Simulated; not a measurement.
liquid dimethylformamide at 298 K: Lowdin charge (valence less population).

Computed with an electronic-structure code: Kohn-Sham DFT, PBE+D4, PAW (set soft_2), plane waves. Settings: cutoff 420 eV, 1×1×1 k-mesh, fixed occupations, threads 4, outputs asked (dos, eigenvalues, forces, populations, stress), repeats 1×1×1. One k-point samples the zone, so gaps and level spacings can miss the band edges.

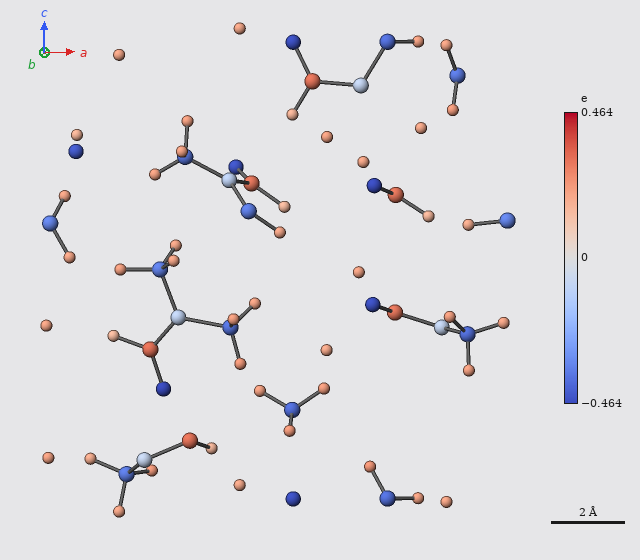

Atoms coloured by Lowdin charge (valence less population). Drawn is a slice 4 Å thick, seen along the normal of the ac plane. Bonds to atoms that aren't drawn are left out.

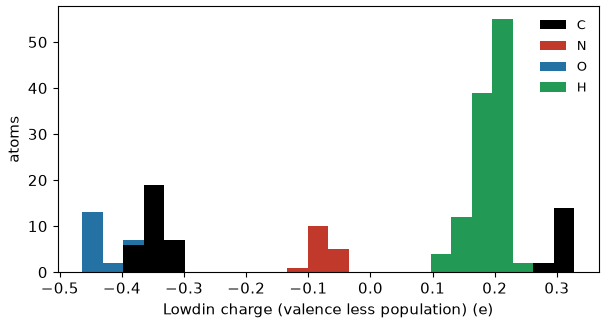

Lowdin charge (valence less population) as a stacked histogram.

**Question.** What does this show?

Electrons move towards the most electronegative element, O, which turns negative. Of the Lowdin charge (valence less population) by atom, the largest in size is -0.464 e, on O137; means by element: C -0.130, N -0.079, O -0.445, H 0.191.

These charges lack the spilled electrons, 0.035 e an atom on average. Lowdin charge (valence less population) by element, in e:

```csv
element,atoms,mean,spread (r.m.s.),least,largest
C,48,-0.130,0.307,-0.381,0.328
N,16,-0.079,0.014,-0.110,-0.057
O,16,-0.445,0.017,-0.464,-0.393
H,112,0.191,0.024,0.109,0.235
```

The atoms farthest from the mean of their element:

```csv
atom,"x, y, z (Å)",Lowdin charge (valence less population) (e)
C148,"1.59, 10.11, 7.41",0.328
C100,"3.08, 7.41, 4.14",0.310
C184,"4.90, 0.82, 12.64",0.310
C76,"1.19, 8.60, 10.71",0.310
C28,"4.98, 0.23, 8.39",0.306
C4,"3.98, 4.53, 1.85",0.305
C172,"7.40, 4.74, 11.81",0.304
C112,"8.57, 9.28, 1.26",0.302
```

Wall times in the study that this comes from, which may hold more runs than are used here (PBE+D4, H7C3NO, 192 atoms, k-mesh 1×1×1, cutoff 420 eV), all on 4 threads of Intel Xeon Platinum 8259CL at 2.50GHz (Skylake/Cascade Lake), shared host:

| run | runs | wall time |
| --- | --- | --- |
| SCF and DOS | 3 | 28 to 35 s each |
| relaxation of atoms | 1 | 35 min |

[Logs are printed without paths, hosts, clocks, repeated set-up lines and the standing remarks that a program may print on its own settings, such as how far it seeks lower states.]

[Hosts, paths, dates, database ids (printed as entryN), source tags and the programs' standing remarks are cut or masked in the printed files.]
